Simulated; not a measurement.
# Dielectric response of LiF (110) films, part 3 of 5

Wanted: ε of rocksalt LiF (110) by finite fields on slabs, and the band edges against the vacuum where run.

Plane-wave DFT, PBE, built-in PAW (the session's first sound run).

So far, gap on the k-mesh (eV): step 2 (relaxing the film, 10 atoms, units 5) 6.05; step 4 (applied field, field 0.1 V/Å) 5.65; step 5 (applied field, field -0.1 V/Å) 5.65; step 7 (field 0.05 V/Å, other threshold, other force threshold) 6.00; step 8 (field -0.05 V/Å, other threshold, other force threshold) 6.00.

**10. Relaxation, 16 atoms, units 8**

This step: plane-wave DFT, PBE, built-in PAW.

System of this step: LiF (110), 8 units. The cell holds 16 atoms: 8 Li and 8 F. Cell: a = 2.850 Å, b = 4.030 Å, c = 27.974 Å, α = 90.0°, β = 90.0°, γ = 90.0°. It derives from LiF (rocksalt LiF). Vacuum lies along c.

The next thickness, treated alike, so that differences show the interior and the faces cancel.

input.yaml reads:

```yaml
crystal:
  lattice:
    - [2.84964033, 0.0, 0.0]
    - [0.0, 4.03, 0.0]
    - [0.0, 0.0, 27.9737411486]
  atoms:
    - { symbol: Li, position: [0.5, 0.5, 0.3217302953] }
    - { symbol: F, position: [0.5, 0.0, 0.3217302953] }
    - { symbol: Li, position: [0.0, 0.0, 0.3726644966] }
    - { symbol: F, position: [0.0, 0.5, 0.3726644966] }
    - { symbol: Li, position: [0.5, 0.5, 0.423598698] }
    - { symbol: F, position: [0.5, 0.0, 0.423598698] }
    - { symbol: Li, position: [0.0, 0.0, 0.4745328993] }
    - { symbol: F, position: [0.0, 0.5, 0.4745328993] }
    - { symbol: Li, position: [0.5, 0.5, 0.5254671007] }
    - { symbol: F, position: [0.5, 0.0, 0.5254671007] }
    - { symbol: Li, position: [0.0, 0.0, 0.576401302] }
    - { symbol: F, position: [0.0, 0.5, 0.576401302] }
    - { symbol: Li, position: [0.5, 0.5, 0.6273355034] }
    - { symbol: F, position: [0.5, 0.0, 0.6273355034] }
    - { symbol: Li, position: [0.0, 0.0, 0.6782697047] }
    - { symbol: F, position: [0.0, 0.5, 0.6782697047] }
kpoints:
  mp_grid: { grid: [10, 6, 1] }
hamiltonian:
  xc: pbe
scf:
  occupations: { method: fixed }
  convergence: { dr2_threshold: 1.0e-09 }
efield:
  axis: 3
  dipole_correction: true
  ramp_position: 0.97
  ramp_width: 0.06
relax:
  f_tol: 0.003
  max_steps: 100
output:
  write_potential: true
  write_density: true
  volumetric_format: npy
```

Launch:

```bash
$ dft run input.yaml --threads 8 --pin off --max-ram 12288MiB --backend cpu --events-out ev --progress --plain --runs-dir out
```

Numbers of over 12 decimals in the logs are rounded to 6 here.

The program printed:

```text
[...]
Crystal: 16 atoms, lattice volume = 321.252 Å³
Basis set: ecut = 420 eV, 6313 PW (Γ), exchange–correlation on 40×54×384 points (8 copies of the dense FFT grid, shifted against one another)
Bands: 56, of which v1, the nominal top of the filled ones, is band 40 counted from 1 (39 counted from 0)
Symmetry: 4 space group operations
k-points: 24 of 60
[...]
- { symbol: Li, position: [0.5, 0.5, 0.526743] }
    - { symbol: F, position: [0.5, 0.0, 0.525960] }
    - { symbol: Li, position: [0.0, 0.0, 0.575983] }
    - { symbol: F, position: [0.0, 0.5, 0.577240] }
    - { symbol: Li, position: [0.5, 0.5, 0.632985] }
    - { symbol: F, position: [0.5, 0.0, 0.630185] }
    - { symbol: Li, position: [0.0, 0.0, 0.674481] }
    - { symbol: F, position: [0.0, 0.5, 0.679468] }
[key lines of the parts left out:]
SCF converged after 7 iterations
Free energy (F): -8128.290509 eV
Fermi energy:    -3.569358 eV
Dipole field:    D = 0.000000 V/Å  (p = 0.000000 e·Å, saw-weighted, corrected)
Work function:   Φ+ = 7.2007 eV   Φ− = 7.2008 eV
```

Wall time 39 s (8 threads of Arm Neoverse N1, shared host); peak memory 1.1 GiB; 4.9 min of CPU time.

Step by step:

| step | energy less that of the first step (eV) | largest force component (eV/Å) |
| --- | --- | --- |
| 1 | 0.0000 | 0.6564 |
| 2 | -0.0798 | 0.3577 |
| 3 | -0.1449 | 0.1535 |
| 4 | -0.1595 | 0.0499 |
| 5 | -0.1610 | 0.0030 |

The run keeps the 4 symmetry operations that it works with, so distortions that break them were not tested.

The atoms that moved most (Å):

| atom | dx | dy | dz | length |
| --- | --- | --- | --- | --- |
| Li13 | 0.000 | 0.000 | 0.158 | 0.158 |
| Li3 | 0.000 | 0.000 | -0.158 | 0.158 |
| Li1 | 0.000 | 0.000 | 0.106 | 0.106 |
| Li15 | 0.000 | 0.000 | -0.106 | 0.106 |
| F4 | 0.000 | 0.000 | -0.080 | 0.080 |
| F14 | 0.000 | 0.000 | 0.080 | 0.080 |
| Li9 | 0.000 | 0.000 | 0.036 | 0.036 |
| Li7 | 0.000 | 0.000 | -0.036 | 0.036 |

The relaxation took 5 steps and lowered the energy by 0.16 eV; the largest force on the free atoms ends at 0.0030 eV/Å.

The gap is 6.13 eV, with the valence edge 7.20 eV and the conduction edge 1.07 eV under the upper vacuum level.

**11. The relaxed film, single point, 16 atoms, units 8**

The next thickness, treated alike, so that differences show the interior and the faces cancel.

input.yaml reads:

```yaml
crystal:
  lattice:
    - [2.84964033, 0.0, 0.0]
    - [0.0, 4.03, 0.0]
    - [0.0, 0.0, 27.9737411486]
  atoms:
    - { symbol: Li, position: [0.5, 0.5, 0.3255193284] }
    - { symbol: F, position: [0.5, 0.0, 0.3205316368] }
    - { symbol: Li, position: [0.0, 0.0, 0.3670145063] }
    - { symbol: F, position: [0.0, 0.5, 0.3698153876] }
    - { symbol: Li, position: [0.5, 0.5, 0.4240169923] }
    - { symbol: F, position: [0.5, 0.0, 0.4227598114] }
    - { symbol: Li, position: [0.0, 0.0, 0.4732569179] }
    - { symbol: F, position: [0.0, 0.5, 0.4740396484] }
    - { symbol: Li, position: [0.5, 0.5, 0.5267430828] }
    - { symbol: F, position: [0.5, 0.0, 0.5259603506] }
    - { symbol: Li, position: [0.0, 0.0, 0.5759830083] }
    - { symbol: F, position: [0.0, 0.5, 0.5772401879] }
    - { symbol: Li, position: [0.5, 0.5, 0.6329854942] }
    - { symbol: F, position: [0.5, 0.0, 0.630184612] }
    - { symbol: Li, position: [0.0, 0.0, 0.6744806716] }
    - { symbol: F, position: [0.0, 0.5, 0.6794683633] }
kpoints:
  mp_grid: { grid: [10, 6, 1] }
hamiltonian:
  xc: pbe
scf:
  occupations: { method: fixed }
  convergence: { dr2_threshold: 1.0e-09 }
efield:
  axis: 3
  dipole_correction: true
  ramp_position: 0.97
  ramp_width: 0.06
output:
  eigenvalues: true
  write_potential: true
  write_density: true
  volumetric_format: npy
  elf: true
```

The program printed:

```text
[...]
Crystal: 16 atoms, lattice volume = 321.252 Å³
Basis set: ecut = 420 eV, 6313 PW (Γ)
Bands: 56, of which v1, the nominal top of the filled ones, is band 40 counted from 1 (39 counted from 0)
Symmetry: 4 space group operations
k-points: 24 of 60
[...]
k-point 1: bands = [... 36 lower, -4.2301, -4.2280, -3.5804, -3.5798, 2.7970, 2.8021, 3.9844, 4.5233, ... 12 higher]
  k-point 2: bands = [... 36 lower, -4.2044, -4.1964, -3.6014, -3.6007, 3.4705, 3.4733, 4.7422, 5.2509, ... 12 higher]
  k-point 23: bands = [... 36 lower, -4.3551, -4.3545, -4.1146, -4.1140, 5.9321, 5.9329, 7.0282, 7.0292, ... 12 higher]
[key lines of the parts left out:]
SCF converged after 8 iterations
Free energy (F): -8128.290952 eV
Fermi energy:    -3.569309 eV
Dipole field:    D = -0.000004 V/Å  (p = -0.000007 e·Å, saw-weighted, corrected)
Work function:   Φ+ = 7.2007 eV   Φ− = 7.2008 eV
```

The job ended after 13 s (8 threads; peak memory 1.2 GiB; 98 s of CPU time).

The gap is 6.13 eV, with the valence edge 7.20 eV and the conduction edge 1.07 eV under the upper vacuum level.

**12. Single point, 16 atoms, units 8, field 0.1 V/Å**

Changes to input.yaml since step 11:

```diff
@@ -28,3 +28,3 @@
   occupations: { method: fixed }
-  convergence: { dr2_threshold: 1.0e-09 }
+  convergence: { dr2_threshold: 1.0e-10 }
 efield:
@@ -34,4 +34,4 @@
   ramp_width: 0.06
+  amplitude: 0.1
 output:
-  eigenvalues: true
   write_potential: true
@@ -39,2 +39 @@
   volumetric_format: npy
-  elf: true
```

The program printed:

```text
[...]
Crystal: 16 atoms, lattice volume = 321.252 Å³
Basis set: ecut = 420 eV, 6313 PW (Γ)
Bands: 56, of which v1, the nominal top of the filled ones, is band 40 counted from 1 (39 counted from 0)
Symmetry: 4 space group operations
k-points: 24 of 60
[...]
k-point 0: bands = [... 36 lower, -4.1364, -4.0564, -3.8114, -3.3281, 2.1730, 2.9354, 3.3007, 4.4509, ... 12 higher]
  k-point 1: bands = [... 36 lower, -4.1747, -4.0219, -3.8223, -3.3382, 2.4107, 3.1718, 3.5543, 4.7048, ... 12 higher]
  k-point 2: bands = [... 36 lower, -4.2182, -3.9705, -3.8439, -3.3584, 3.0908, 3.8393, 4.3022, 5.4196, ... 12 higher]
  k-point 23: bands = [... 36 lower, -4.3433, -4.3198, -4.1203, -3.8987, 5.7038, 6.1475, 6.9919, 7.0501, ... 12 higher]
[key lines of the parts left out:]
SCF converged after 12 iterations
Free energy (F): -8128.292956 eV
Fermi energy:    -3.328103 eV
Dipole field:    D = 0.022582 V/Å  (p = 0.040092 e·Å, saw-weighted, corrected)
```

Elapsed: 14 s, on 8 threads; peak memory 1.2 GiB; 1.8 min of CPU time.

The dipole is 0.0401 e·Å, and the gap on the mesh 5.501 eV.

**13. Atoms held, 16 atoms, units 8, field -0.1 V/Å**

Changes to input.yaml since step 12:

```diff
@@ -34,3 +34,3 @@
   ramp_width: 0.06
-  amplitude: 0.1
+  amplitude: -0.1
 output:
```

The program printed:

```text
[...]
Crystal: 16 atoms, lattice volume = 321.252 Å³
Basis set: ecut = 420 eV, 6313 PW (Γ)
Bands: 56, of which v1, the nominal top of the filled ones, is band 40 counted from 1 (39 counted from 0)
Symmetry: 4 space group operations
k-points: 24 of 60
[...]
k-point 0: bands = [... 36 lower, -4.1366, -4.0568, -3.8108, -3.3287, 2.1731, 2.9349, 3.2969, 4.4514, ... 12 higher]
  k-point 1: bands = [... 36 lower, -4.1750, -4.0224, -3.8217, -3.3388, 2.4109, 3.1714, 3.5505, 4.7052, ... 12 higher]
  k-point 2: bands = [... 36 lower, -4.2186, -3.9710, -3.8433, -3.3590, 3.0910, 3.8389, 4.2983, 5.4198, ... 12 higher]
  k-point 23: bands = [... 36 lower, -4.3435, -4.3193, -4.1210, -3.8992, 5.7030, 6.1483, 6.9929, 7.0491, ... 12 higher]
[key lines of the parts left out:]
SCF converged after 12 iterations
Free energy (F): -8128.292957 eV
Fermi energy:    -3.328671 eV
Dipole field:    D = -0.022590 V/Å  (p = -0.040105 e·Å, saw-weighted, corrected)
```

Elapsed: 14 s, on 8 threads; peak memory 1.2 GiB; 1.8 min of CPU time.

The dipole is -0.0401 e·Å, and the gap on the mesh 5.502 eV.

**14. Response with the atoms held, 16 atoms, units 8**

This step: plane-wave DFT, PBE, built-in PAW; response to a field along the normal, atoms held.

Local field over the applied field, running mean. From the potentials at -0.1 and 0.1 V/Å; running mean over 1.425 Å, taken twice. The local field over applied field by z:

| z (Å) | local field over applied field |
| --- | --- |
| 6 | 0.993 |
| 8 | 0.738 |
| 10 | 0.460 |
| 12 | 0.485 |
| 14 | 0.489 |
| 16 | 0.485 |
| 18 | 0.459 |
| 20 | 0.745 |
| 22 | 0.994 |

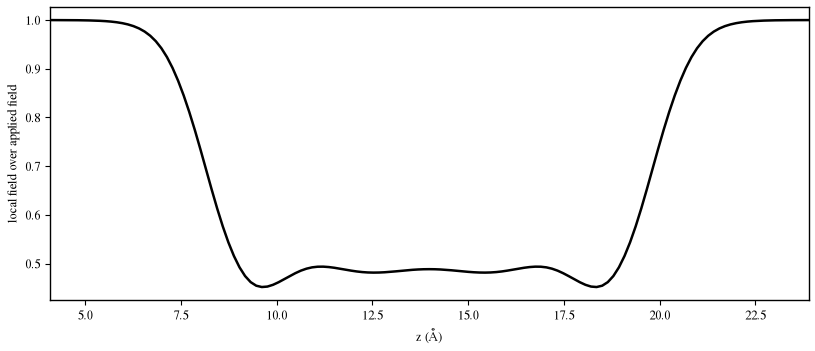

Local field over applied field against z.

The induced dipole is that of a conductor 6.32 Å thick.

**15. Relaxing the film, 24 atoms, units 12**

This step: plane-wave DFT, PBE, built-in PAW.

System of this step: LiF (110), 12 units. The cell holds 24 atoms: 12 Li and 12 F. Cell: a = 2.850 Å, b = 4.030 Å, c = 33.673 Å, α = 90.0°, β = 90.0°, γ = 90.0°. It derives from LiF (rocksalt LiF). Vacuum lies along c.

The next thickness, treated alike, so that differences show the interior and the faces cancel.

input.yaml reads:

```yaml
crystal:
  lattice:
    - [2.84964033, 0.0, 0.0]
    - [0.0, 4.03, 0.0]
    - [0.0, 0.0, 33.673021805]
  atoms:
    - { symbol: Li, position: [0.5, 0.5, 0.2672762799] }
    - { symbol: F, position: [0.5, 0.0, 0.2672762799] }
    - { symbol: Li, position: [0.0, 0.0, 0.3095896835] }
    - { symbol: F, position: [0.0, 0.5, 0.3095896835] }
    - { symbol: Li, position: [0.5, 0.5, 0.3519030872] }
    - { symbol: F, position: [0.5, 0.0, 0.3519030872] }
    - { symbol: Li, position: [0.0, 0.0, 0.3942164908] }
    - { symbol: F, position: [0.0, 0.5, 0.3942164908] }
    - { symbol: Li, position: [0.5, 0.5, 0.4365298945] }
    - { symbol: F, position: [0.5, 0.0, 0.4365298945] }
    - { symbol: Li, position: [0.0, 0.0, 0.4788432982] }
    - { symbol: F, position: [0.0, 0.5, 0.4788432982] }
    - { symbol: Li, position: [0.5, 0.5, 0.5211567018] }
    - { symbol: F, position: [0.5, 0.0, 0.5211567018] }
    - { symbol: Li, position: [0.0, 0.0, 0.5634701055] }
    - { symbol: F, position: [0.0, 0.5, 0.5634701055] }
    - { symbol: Li, position: [0.5, 0.5, 0.6057835092] }
    - { symbol: F, position: [0.5, 0.0, 0.6057835092] }
    - { symbol: Li, position: [0.0, 0.0, 0.6480969128] }
    - { symbol: F, position: [0.0, 0.5, 0.6480969128] }
    - { symbol: Li, position: [0.5, 0.5, 0.6904103165] }
    - { symbol: F, position: [0.5, 0.0, 0.6904103165] }
    - { symbol: Li, position: [0.0, 0.0, 0.7327237201] }
    - { symbol: F, position: [0.0, 0.5, 0.7327237201] }
kpoints:
  mp_grid: { grid: [10, 6, 1] }
hamiltonian:
  xc: pbe
scf:
  occupations: { method: fixed }
  convergence: { dr2_threshold: 1.0e-09 }
efield:
  axis: 3
  dipole_correction: true
  ramp_position: 0.97
  ramp_width: 0.06
relax:
  f_tol: 0.003
  max_steps: 100
output:
  write_potential: true
  write_density: true
  volumetric_format: npy
```

The program printed:

```text
[...]
Crystal: 24 atoms, lattice volume = 386.703 Å³
Basis set: ecut = 420 eV, 7589 PW (Γ), exchange–correlation on 40×54×480 points (8 copies of the dense FFT grid, shifted against one another)
Bands: 84, of which v1, the nominal top of the filled ones, is band 60 counted from 1 (59 counted from 0)
Symmetry: 4 space group operations
k-points: 24 of 60
[...]
- { symbol: Li, position: [0.5, 0.5, 0.607829] }
    - { symbol: F, position: [0.5, 0.0, 0.607350] }
    - { symbol: Li, position: [0.0, 0.0, 0.648998] }
    - { symbol: F, position: [0.0, 0.5, 0.649970] }
    - { symbol: Li, position: [0.5, 0.5, 0.696220] }
    - { symbol: F, position: [0.5, 0.0, 0.693937] }
    - { symbol: Li, position: [0.0, 0.0, 0.730741] }
    - { symbol: F, position: [0.0, 0.5, 0.734879] }
[key lines of the parts left out:]
SCF converged after 5 iterations
Free energy (F): -12192.966740 eV
Fermi energy:    -2.671378 eV
Dipole field:    D = -0.000000 V/Å  (p = -0.000000 e·Å, saw-weighted, corrected)
Work function:   Φ+ = 7.1985 eV   Φ− = 7.1985 eV
```

Run time: 90 s. Hardware: 8 threads; peak memory 1.7 GiB.

Relaxation path:

| step | energy less that of the first step (eV) | largest force component (eV/Å) |
| --- | --- | --- |
| 1 | 0.0000 | 0.6564 |
| 2 | -0.0829 | 0.3576 |
| 3 | -0.1516 | 0.1464 |
| 4 | -0.1645 | 0.0463 |
| 5 | -0.1655 | 0.0032 |
| 6 | -0.1655 | 0.0006 |

Forces are held to the 4 operations that the run works with; a distortion that breaks them can't arise in this run.

The atoms that moved most (Å):

| atom | dx | dy | dz | length |
| --- | --- | --- | --- | --- |
| Li3 | 0.000 | 0.000 | -0.196 | 0.196 |
| Li21 | 0.000 | 0.000 | 0.196 | 0.196 |
| F22 | 0.000 | 0.000 | 0.119 | 0.119 |
| F4 | 0.000 | 0.000 | -0.119 | 0.119 |
| F24 | 0.000 | 0.000 | 0.073 | 0.073 |
| F2 | 0.000 | 0.000 | -0.073 | 0.073 |
| Li7 | 0.000 | 0.000 | -0.069 | 0.069 |
| Li17 | 0.000 | 0.000 | 0.069 | 0.069 |

Final coordinates:

```cif
data_structure
_symmetry_space_group_name_H-M 'P 1'
_symmetry_Int_Tables_number 1
_cell_length_a 2.8496
_cell_length_b 4.0300
_cell_length_c 33.6730
_cell_angle_alpha 90.000
_cell_angle_beta 90.000
_cell_angle_gamma 90.000
_cell_volume 386.70
loop_
_atom_site_label
_atom_site_type_symbol
_atom_site_fract_x
_atom_site_fract_y
_atom_site_fract_z
_atom_site_occupancy
Li1 Li 0.50000 0.50000 0.26926 1
F2 F 0.50000 0.00000 0.26512 1
Li3 Li 0.00000 0.00000 0.30378 1
F4 F 0.00000 0.50000 0.30606 1
Li5 Li 0.50000 0.50000 0.35100 1
F6 F 0.50000 0.00000 0.35003 1
Li7 Li 0.00000 0.00000 0.39217 1
F8 F 0.00000 0.50000 0.39265 1
Li9 Li 0.50000 0.50000 0.43589 1
F10 F 0.50000 0.00000 0.43565 1
Li11 Li 0.00000 0.00000 0.47840 1
F12 F 0.00000 0.50000 0.47854 1
Li13 Li 0.50000 0.50000 0.52160 1
F14 F 0.50000 0.00000 0.52146 1
Li15 Li 0.00000 0.00000 0.56411 1
F16 F 0.00000 0.50000 0.56435 1
Li17 Li 0.50000 0.50000 0.60783 1
F18 F 0.50000 0.00000 0.60735 1
Li19 Li 0.00000 0.00000 0.64900 1
F20 F 0.00000 0.50000 0.64997 1
Li21 Li 0.50000 0.50000 0.69622 1
F22 F 0.50000 0.00000 0.69394 1
Li23 Li 0.00000 0.00000 0.73074 1
F24 F 0.00000 0.50000 0.73488 1
```

Running mean over 1.425 Å of the planar mean; the ramp of the sawtooth is left out. The electron's electrostatic potential energy less the highest filled level by z:

| z (Å) | electron's electrostatic potential energy less the highest filled level (eV) |
| --- | --- |
| 5.0 | 7.20 |
| 7.5 | 6.91 |
| 10.0 | -0.594 |
| 12.5 | -0.0414 |
| 15.0 | 0.0939 |
| 17.5 | 0.0661 |
| 20.0 | 0.195 |
| 22.5 | 0.659 |
| 25.0 | 1.17 |
| 27.5 | 7.19 |
| 30.0 | 7.20 |

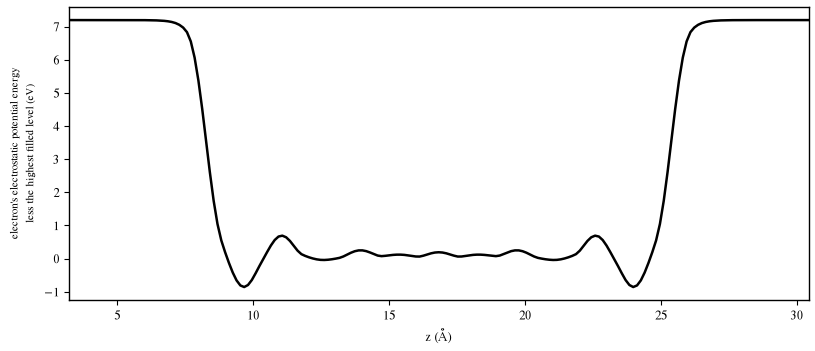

Electron's electrostatic potential energy less the highest filled level, plotted against z.

The relaxation took 6 steps and lowered the energy by 0.17 eV; the largest force on the free atoms ends at 5.6e-4 eV/Å.

The gap is 6.13 eV, with the valence edge 7.20 eV and the conduction edge 1.07 eV under the upper vacuum level.

**16. Side by side**

Times are for 8 threads of Arm Neoverse N1, shared host. Results by setting:

| no. | units | gap by band count (eV) | ionisation energy, upper face (eV) | electron affinity, upper face (eV) | time | memory (GiB) |
| --- | --- | --- | --- | --- | --- | --- |
| 1 | 5 | 6.053 | 7.143 | 1.090 | 17 s | 0.77 |
| 2 | 8 | 6.130 | 7.201 | 1.070 | 39 s | 1.1 |
| 3 | 12 | 6.129 | 7.199 | 1.069 | 90 s | 1.7 |

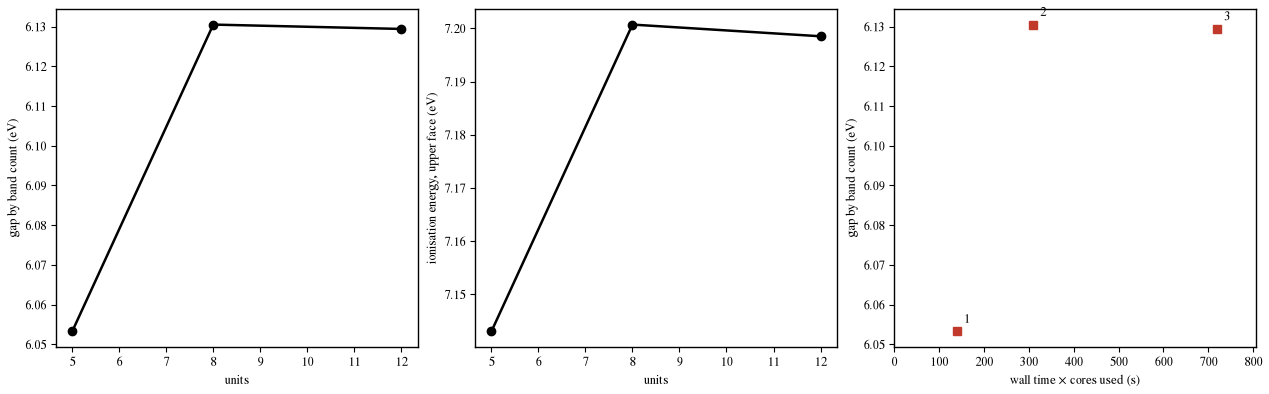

The series as plots; the last panel sets the first result against cost, with the runs numbered as in the table.

The valence density, planar mean (5) oscillates, so the rows of the table below give means over windows of 1.41 Å about each position, cut where the curve ends. Its maxima inside the range that stand out by 2 % of the span (Å: e/Å³): 9.0: 1.07, 10.4: 1.10, 11.8: 1.10, 13.3: 1.10, 14.7: 1.07. Its minima: 9.8: 0.288, 11.1: 0.210, 12.6: 0.210, 13.9: 0.288.

The runs together. The valence density, planar mean by z; means over each step:

| z (Å) | 5 (e/Å³) | 8 (e/Å³) | 12 (e/Å³) |
| --- | --- | --- | --- |
| 4.93 | 3.6e-6 | 4.0e-6 | 4.5e-6 |
| 6.34 | 3.1e-4 | 3.4e-4 | 3.9e-4 |
| 7.75 | 0.0408 | 0.0470 | 0.0553 |
| 9.16 | 0.616 | 0.624 | 0.627 |
| 10.57 | 0.607 | 0.600 | 0.596 |
| 11.98 | 0.605 | 0.611 | 0.610 |
| 13.39 | 0.623 | 0.609 | 0.613 |
| 14.80 | 0.581 | 0.612 | 0.609 |
| 16.21 | 0.0146 | 0.607 | 0.615 |
| 17.62 | 1.3e-4 | 0.618 | 0.609 |
| 19.03 | 1.6e-6 | 0.593 | 0.612 |
| 20.44 | 0 | 0.0200 | 0.611 |
| 21.85 | 0 | 1.7e-4 | 0.609 |
| 23.26 | 0 | 2.8e-6 | 0.625 |

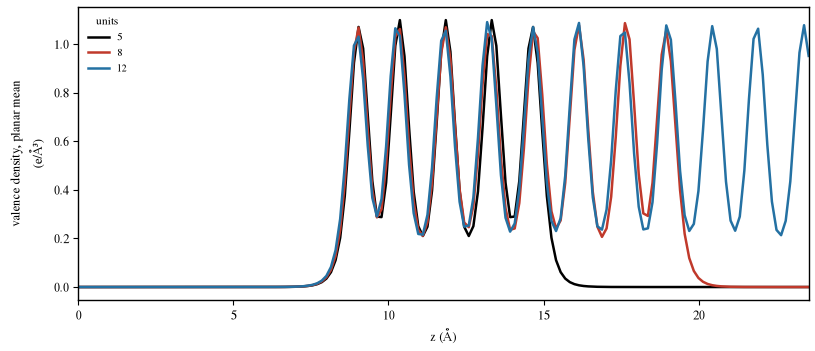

Valence density, planar mean against z.

(Continued in part 4 of 5.)

[Logs are printed without paths, hosts, clocks, repeated set-up lines and the standing remarks that a program may print on its own settings, such as how far it seeks lower states.]

[Hosts, paths, dates, database ids (printed as entryN), source tags and the programs' standing remarks are cut or masked in the printed files.]

[Maps of the electrostatic potential energy from the program leave out the sawtooth potential of an applied field or a dipole correction, so their vacuum need not be flat; planar profiles and work functions include it.]
